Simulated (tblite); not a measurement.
```xyz
25
charge 0, multiplicity 1
C     3.8348    0.0060    0.7975
C     2.7072    0.0680   -0.2249
C     1.3374   -0.0223    0.4433
C     0.2003   -0.0165   -0.5757
C    -1.1736   -0.1588    0.0930
C    -1.4311    1.0497    0.9492
O    -1.6144    1.0509    2.1333
C    -2.2859   -0.2726   -0.9586
C    -3.6469   -0.5377   -0.3258
H     3.7525    0.8275    1.5056
H     4.8028    0.0697    0.3064
H     3.7935   -0.9281    1.3532
H     2.7762    1.0027   -0.7860
H     2.8173   -0.7541   -0.9362
H     1.2868   -0.9409    1.0323
H     1.2140    0.8165    1.1324
H     0.3370   -0.8446   -1.2753
H     0.2278    0.9118   -1.1519
H    -1.1796   -1.0492    0.7290
H    -1.4412    1.9967    0.3694
H    -2.3247    0.6514   -1.5404
H    -2.0383   -1.0868   -1.6432
H    -4.4141   -0.6063   -1.0937
H    -3.9157    0.2624    0.3603
H    -3.6329   -1.4714    0.2318
```

Describe the molecule in this file.

The molecule is C8H16O. As SMILES it reads `CCCC[C@@H](C=O)CC`. It has no ring. Among its groups: aldehyde. The point group is C1. Coordination: 7 C tetrahedral; 1 C trigonal planar.

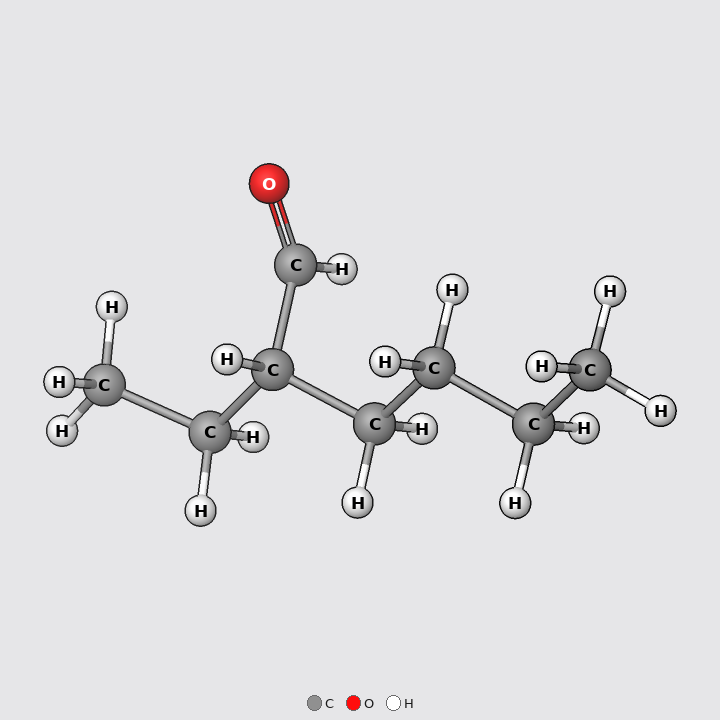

Simulated data, not a measurement (program: tblite).
